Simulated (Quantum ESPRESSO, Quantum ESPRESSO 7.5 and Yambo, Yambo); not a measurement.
# How the form of the self-energy moves the gap of As (buckled honeycomb monolayer)

Aim: compare treatments of exchange, screening and correlation for the gap of As (buckled honeycomb monolayer).

Calculated with Quantum ESPRESSO 7.5 and Yambo 5.3.0; PBE and many-body steps on it, plane waves.

**1. The structure**

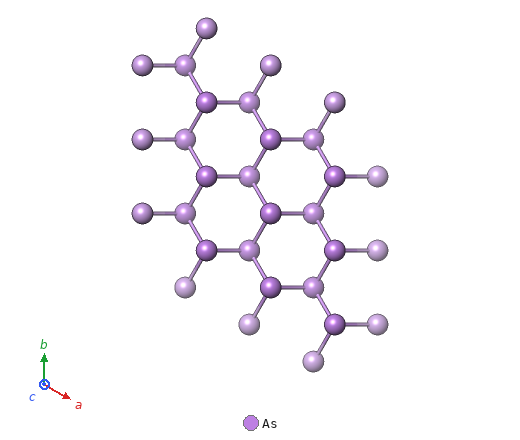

Start, viewed from above; arsenic purple. 3×3×1 cells are drawn. Some periodic images of atoms are drawn too.

The cell holds 2 atoms: 2 As. Its edges and angles: a = 3.611 Å, b = 3.611 Å, c = 14.000 Å, α = 90.0°, β = 90.0°, γ = 120.0°. Vacuum lies along c.

The structure was relaxed with PBE. The runs that relaxed it are not among those shown.

**2. Empty states on the mesh, 6×6×1 mesh, 225 bands**

This step: Quantum ESPRESSO 7.5; DFT, PBE, plane waves, norm-conserving pseudopotentials.

The sums over transitions need many empty states on a uniform mesh; this step solves for them.

pw.in reads:

```
&control
  calculation = 'nscf'
  prefix = 'x'
  outdir = 'o'
  pseudo_dir = 'pseudo'
/
&system
  ibrav = 0
  nat = 2
  ntyp = 1
  ecutwfc = 76.0
  nbnd = 225
  force_symmorphic = .true.
/
&electrons
  conv_thr = 1e-9
  electron_maxstep = 80
  diago_full_acc = .true.
  diago_thr_init = 5e-6
/
ATOMIC_SPECIES
  As 74.922 As.upf
CELL_PARAMETERS angstrom
  3.6113928119 0.0000000000 0.0000000000
  -1.8056964060 3.1275579181 0.0000000000
  0.0000000000 0.0000000000 14.0000000000
ATOMIC_POSITIONS crystal
  As 0.3333333333 0.6666666667 0.4503491445
  As 0.6666666667 0.3333333333 0.5496508555
K_POINTS automatic
  6 6 1 0 0 0
```

Started as:

```
$ OMP_NUM_THREADS=1 mpirun -n 4 pw.x -nk 4 -in pw.in > pw.out
```

What it wrote:

```text
Program PWSCF v.7.5 starts

     This program is part of the open-source Quantum ESPRESSO suite
     for quantum simulation of materials; please cite
         "P. Giannozzi et al., J. Phys.:Condens. Matter 21 395502 (2009);
         "P. Giannozzi et al., J. Phys.:Condens. Matter 29 465901 (2017);
         "P. Giannozzi et al., J. Chem. Phys. 152 154105 (2020);
     in publications or presentations arising from this work. More details at

     Atomic positions and unit cell read from directory:
     o/x.save/

     Message from routine setup:
[...]
67.8166

          k = 0.0000 0.3849 0.0000 ( 11944 PWs)   bands (ev):

[...]
29.6949  29.9048  29.9395  30.4629  30.6375  31.1528  31.4642  31.5106
     [... 17 further rows ...]
    67.9047  68.0835  68.2906  68.5945  68.7537  68.9222  68.9665  69.2437
    69.3829

          k = 0.0000-0.5774 0.0000 ( 11918 PWs)   bands (ev):

     [... further k-points ...]

     highest occupied, lowest unoccupied level (ev):    -1.1908    0.4471

     XML data file, pseudopotentials, collected wavefunctions

=------------------------------------------------------------------------------=
   JOB DONE.
=------------------------------------------------------------------------------=
```

Elapsed: 59 s, on 4 MPI ranks of Arm Neoverse V1, shared host; peak memory 1.1 GiB.

This step gave:

```yaml
gap: 1.638 eV
k_of_the_valence_top: 0, 0, 0
k_of_the_conduction_bottom: 0, 0.3333, 0
least_direct_gap: 1.936 eV
k_points_computed: 7
lowest_point_of_the_top_converged_band_above_the_valence_top: 66.9914 eV
```

On this mesh the gap is 1.638 eV.

The density comes from a self-consistent run that is not shown.

**3. Conversion and set-up**

This step: Yambo 5.3.0; conversion and set-up on PBE, plane waves, norm-conserving pseudopotentials.

The states are converted to the many-body program's format and the q mesh is built.

Started as:

```
$ (cd o/x.save; p2y > p2y.log; mv SAVE ../..); yambo > setup.log
```

What it wrote:

```text
 Yambo, version 5.3.0

 [02] CORE Variables Setup
 =========================

  [02.01] Unit cells
  ==================

  Cell kind             :  HCP
  Atoms in the cell     :  As
  number of As atoms    :  2

  List of atomic masses
  Mass of As    :  74.92200

  List of atomic coordinates    : [cc]
  As1       : -0.40422E-09   3.9402       11.915      order 1
  As2       :   3.41227   1.97008  14.54165  order 2

  Alat factors          :   6.82454   5.91023  26.45617 [a.u.]
  Direct lattice volume :   1067.10    [a.u.]
  Direct lattice vectors:  A[ 1 ]  A[ 2 ]  A[ 3 ]
[...]
BZ  Q-points                                      :   36

 K/Q-points units:
 rlu = crystal or reduced units; cc = cartesian coordinates; iku = interal k-units

 Q [1]          [rlu]:  0.000000  0.000000  0.000000
 Q [2]          [rlu]:  0.10868E-16  0.16667       0.0000
 Q [3]          [rlu]:  0.21736E-16  0.33333       0.0000
 Q [4]          [rlu]: -0.32605E-16 -0.50000       0.0000
 Q [5]          [rlu]:  0.166667  0.166667  0.000000
 Q [6]          [rlu]:  0.166667  0.333333  0.000000
 Q [7]          [rlu]:  0.333333  0.333333  0.000000

  [03.01] X indexes
  =================

   [03.01.01] Sigma indexes
   ========================

 [06] Game Over & Game summary
```

**4. G0W0, Godby-Needs plasmon pole**

G0W0 replaces the xc potential by the self-energy, built once from these orbitals. Only a window of levels is corrected, while the sums run over the empty bands that the input names.

This step: G0W0 on PBE, plane waves, norm-conserving pseudopotentials.

gw2.in reads:

```
HF_and_locXC
gw0
dyson
ppa
em1d
rim_cut
rim_w
RandQpts= 3000000
RandGvec= 100 RL
CUTGeo= "slab z"
RandGvecW= 9 RL
EXXRLvcs= 76 Ry
VXCRLvcs= 304 Ry
Chimod= "HARTREE"
% BndsRnXp
 1 | 112 |
%
NGsBlkXp= 9.5 Ry
% LongDrXp
 1 | 1 | 0 |
%
% GbndRnge
 1 | 112 |
%
DysSolver= "n"
ExtendOut
PPAPntXp= 27.21138 eV
% QPkrange
 1 | 1 | 14 | 17 |
 3 | 3 | 14 | 17 |
%
```

Started as:

```
$ OMP_NUM_THREADS=1 mpirun -n 4 yambo -F gw2.in -J gw2 -C gw2 > gw2.log
```

What it wrote:

```text
 Yambo, version 5.3.0

 [02] CORE Variables Setup
 =========================

  [... cell, symmetries and grids as in the set-up ...]

  [02.05] Energies & Occupations
  ==============================

  [X] === General ===
  [X] Electronic Temperature                        :  0.000000  0.000000 [eV K]
  [X] Bosonic    Temperature                        :  0.000000  0.000000 [eV K]
  [X] Finite Temperature mode                       : no
  [X] El. density                                   :  0.18972E+24 [cm-3]
  [X] Fermi Level                                   : -1.190779 [eV]

  [X] === Gaps and Widths ===
  [X] Conduction Band Min                           :  1.637909 [eV]
  [X] Valence Band Max                              :  0.000000 [eV]
  [X] Filled Bands                                  :  15
  [X] Empty Bands                                   :   16  225
  [X] Direct Gap                                    :  1.935692 [eV]
  [X] Direct Gap localized at k                     :  1
  [X] Indirect Gap                                  :  1.637909 [eV]
  [X] Indirect Gap between kpts                     :  1  3
  [X] Last valence band width                       :  1.955912 [eV]
  [X] 1st conduction band width                     :  1.154846 [eV]

 [03] Transferred momenta grid and indexing
 ==========================================

 IBZ Q-points                                      :   7
 BZ  Q-points                                      :   36

 K/Q-points units:
 rlu = crystal or reduced units; cc = cartesian coordinates; iku = interal k-units

 Q [1]          [rlu]:  0.000000  0.000000  0.000000
 Q [2]          [rlu]:  0.10868E-16  0.16667       0.0000
 Q [3]          [rlu]:  0.21736E-16  0.33333       0.0000
 Q [4]          [rlu]: -0.32605E-16 -0.50000       0.0000
 Q [5]          [rlu]:  0.166667  0.166667  0.000000
 Q [6]          [rlu]:  0.166667  0.333333  0.000000
 Q [7]          [rlu]:  0.333333  0.333333  0.000000

 [04] Coloumb potential Random Integration (RIM)
 ===============================================

 Performing RIM of v_slab

  [04.01] RIM initialization
  ==========================

  * Diagonal components only detected *

  8 x (sBL volume)        :  0.051656 [a.u.]
  sBZ random points       :  3000000
  Points outside the sBZ  :  24000829
  RL volume               :  0.232453 [a.u.]
  Integrated volume       :  0.232445 [a.u.]

  [04.02] RIM integrals
  =====================

  Gamma point sphere radius             :  0.041603 [a.u.]
  Points outside the sphere             :  2398884
  [Int_sBZ(q=0) 1/q^2]*(Vol_sBZ)^(-1/3) =:  7.487273
                                 should be <:  7.795600

  Summary of Coulomb integrals for non-metallic bands |Q|[au] RIM/Bare

  Q [1] 0.100000E-4 0.960449 * Q [2] 0.177184 0.997450
  Q [5] 0.306892 1.024425 * Q [3] 0.354368 1.023516
  Q [6] 0.468785 1.017616 * Q [4] 0.531552 1.014593
  Q [7] 0.613783 1.011288
  Non-periodic chartesian directions : none
  Optical renormalization            :  26.45617 [au]
  Polarizability dimension           : length

 [05] Coloumb potential CutOffslab
 =================================

 Cut directionsZ
 Slab Cutoff:Z
 Symmetry test passed : yes

 [06] Dipoles
 ============

  [06.01] Setup: observables and procedures
  =========================================

 [07] Dynamic Dielectric Matrix (PPA)
 ====================================

 [WR./gw2//ndb.pp]---------------------------------------------------------------
  Brillouin Zone Q/K grids (IBZ/BZ)                :    7   36    7   36
  RL vectors                                       :  14617 [WF]
  Coulomb cutoff potential                         : slab z
  Electronic Temperature                           :  0.000000 [K]
  Bosonic    Temperature                           :  0.000000 [K]
  PPA    diel. fun.  energies                      : Perdew, Burke & Ernzerhof(X)+Perdew, Burke & Ernzerhof(C)
  wavefunctions                                    : Perdew, Burke & Ernzerhof(X)+Perdew, Burke & Ernzerhof(C)
[...]
X poles                                          :  100.0000 [o/o]
  RL vectors in the sum                            :  14617
  [r,Vnl] included                                 : yes
  Field direction                                  :  0.707107E-5  0.707107E-5   0.00000
  BZ energy Double Grid                            : no
  BZ energy DbGd points                            : 0
  BZ Q point size factor                           : -1.000000
  X Optical Averaged directions                    : none

 [08] Local Exchange-Correlation + Non-Local Fock
 ================================================

 [VXC] Plane waves :   95457
 [EXS] Plane waves :  12073

 QP @ state[ 1 ] K range:  1  1
 QP @ state[ 1 ] b range:  14  17
 QP @ state[ 2 ] K range:  3  3
 QP @ state[ 2 ] b range:  14  17

 [xc] Functional : Perdew, Burke & Ernzerhof(X)+Perdew, Burke & Ernzerhof(C)
 [xc] LIBXC used to calculate xc functional
  PP Number of Atomic Species                      :  1
  NLCC RL compoments                               :   95457
  PP Number of Atomic Species                      :  1
  NLCC RL compoments                               :   95457

 [xc] E_xc :  -21.87158 [Ha]
      E_xc :  -43.74316 [Ry]

  Local XC kind (lXC) : Perdew, Burke & Ernzerhof(X)+Perdew, Burke & Ernzerhof(C)
  Non-Local XC kind (nlXC) : Hartree-Fock

  Corrections @ K [1] :  [eV]
 <14|nlXC|14> = -15.51940  0.15273E-16 <14|lXC|14> = -13.27479  0.37763E-15
 <15|nlXC|15> = -15.51942 -0.67393E-19 <15|lXC|15> = -13.27479  0.47204E-16
 <16|nlXC|16> = -8.987752  0.27266E-17 <16|lXC|16> = -12.19209  0.18882E-15
 <17|nlXC|17> = -9.078108  0.65884E-18 <17|lXC|17> = -12.53426  0.000000

  Corrections @ K [3] :  [eV]
 <14|nlXC|14> = -15.53026 -0.75883E-18 <14|lXC|14> = -12.67475  0.28323E-15
 <15|nlXC|15> = -14.72921  0.11610E-17 <15|lXC|15> = -11.95550  0.000000
 <16|nlXC|16> = -7.644538 -0.11310E-17 <16|lXC|16> = -10.51954  0.14161E-15
 <17|nlXC|17> = -6.598290  0.19190E-17 <17|lXC|17> = -10.33825 -0.94408E-16

 [09] Dyson equation: Newton solver
 ==================================

  [09.01] RIM-W interpolation
  ===========================

  [WARNING] RIM-W works only for 2D semiconductors with slab cutoff
  Found compatible q grid: 2D
  q_min[ 1 ]:  0.16667      0.11217E-11   0.0000     [rlu]
   0.166667  0.083333  0.000000 [iku]
  q_min[ 2 ]:  0.10868E-16  0.16667       0.0000     [rlu]
   0.10868E-16  0.16667       0.0000     [iku]
  G-vectors :   9
  G-vectors loaded:   63
  Number of interpolated frequencies:  2

  Evaluating coefficients q = 0
  Evaluating coefficients q = 0

  [09.02] RIM-W integrals
  =======================

  8 x (sBL volume)        :  0.051656 [a.u.]
  sBZ random points       :  3000000
  Points outside the sBZ  :  24000829
  RL volume               :  0.232453 [a.u.]
  Integrated volume       :  0.232445 [a.u.]

  [09.03] RIM integrals
  =====================

  Comparison between head Wc = W - v averages: < Wc > [au] RIM-W/RIM

   < -Wc [Q = 1] > 0.364971E-1 0.486814E-4 * < -Wc [Q = 2] > 0.005330 0.005141
   < -Wc [Q = 3] > 0.976153E-3 0.954984E-3 * < -Wc [Q = 4] > 0.326171E-3 0.322316E-3
   < -Wc [Q = 5] > 0.001432 0.001398 * < -Wc [Q = 6] > 0.469397E-3 0.464413E-3
   < -Wc [Q = 7] > 0.218551E-3 0.217087E-3

  Comparison between head Wc = W - v averages: < Wc > [au] RIM-W/RIM

   < -Wc [G = 1,G`=0] > 0.364971E-1 0.486814E-4 * < -Wc [G = 2,G`=0] >-0.002024 0.000000
   < -Wc [G = 3,G`=0] >-0.002024 0.000000 * < -Wc [G = 4,G`=0] > 0.704476E-4  0.00000
   < -Wc [G = 5,G`=0] > 0.704684E-4  0.00000 * < -Wc [G = 6,G`=0] > 0.517230E-4  0.00000
   < -Wc [G = 7,G`=0] > 0.516969E-4  0.00000 * < -Wc [G = 8,G`=0] >-0.169400E-4  0.00000
   < -Wc [G = 9,G`=0] >-0.169378E-4  0.00000

 [10] G0W0 (W PPA)
 =================

 [  GW  ] Bands range     :    1  112
 [GW/PPA] G damping       :  0.100000 [eV]

 QP @ state[ 1 ] K range:  1  1
 QP @ state[ 1 ] b range:  14  17
 QP @ state[ 2 ] K range:  3  3
 QP @ state[ 2 ] b range:  14  17

  Sc/G bands                                       :    1  112
  Sc/G damping                                     :  0.100000 ev
  Sc bands terminator                              : no
  Sx RL components                                 :  12073

  QP @ state[ 1 ] K range                          :  1  1
  QP @ state[ 1 ] b range                          :  14  17
  QP @ state[ 2 ] K range                          :  3  3
  QP @ state[ 2 ] b range                          :  14  17
  GF energies kind                                 : Perdew, Burke & Ernzerhof(X)+Perdew, Burke & Ernzerhof(C)
  GF WF`s kind                                     : Perdew, Burke & Ernzerhof(X)+Perdew, Burke & Ernzerhof(C)
  Xs energies kind                                 : Perdew, Burke & Ernzerhof(X)+Perdew, Burke & Ernzerhof(C)
  Xs WF`s kind                                     : Perdew, Burke & Ernzerhof(X)+Perdew, Burke & Ernzerhof(C)

 [14] Game Over & Game summary
```

Numbers from this step:

```
G0W0 gap on the points computed              : 2.850 eV
starting gap on the mesh                     : 1.638 eV
k of the valence top                         : 0, 0, 0
k of the conduction bottom                   : 0, 0.3333, 0
least direct G0W0 gap on the computed points : 3.236 eV
Z at the valence top                         : 0.7382
Z at the conduction bottom                   : 0.7454
```

The gap on the mesh goes from 1.64 eV to 2.85 eV, a correction of +1.21 eV.

(Part 1 of 2 ends here.)

[Paths, hosts, dates, memory and timing lines, banners, echoed tables and standing remarks are left out of the program output.]

[Logs are printed without paths, hosts, clocks, repeated set-up lines and the standing remarks that a program may print on its own settings, such as how far it seeks lower states.]

[Runs of the session that timed out or met a known fault of the program may be left out.]

[Hosts, paths, dates, database ids (printed as entryN), source tags and the programs' standing remarks are cut or masked in the printed files.]
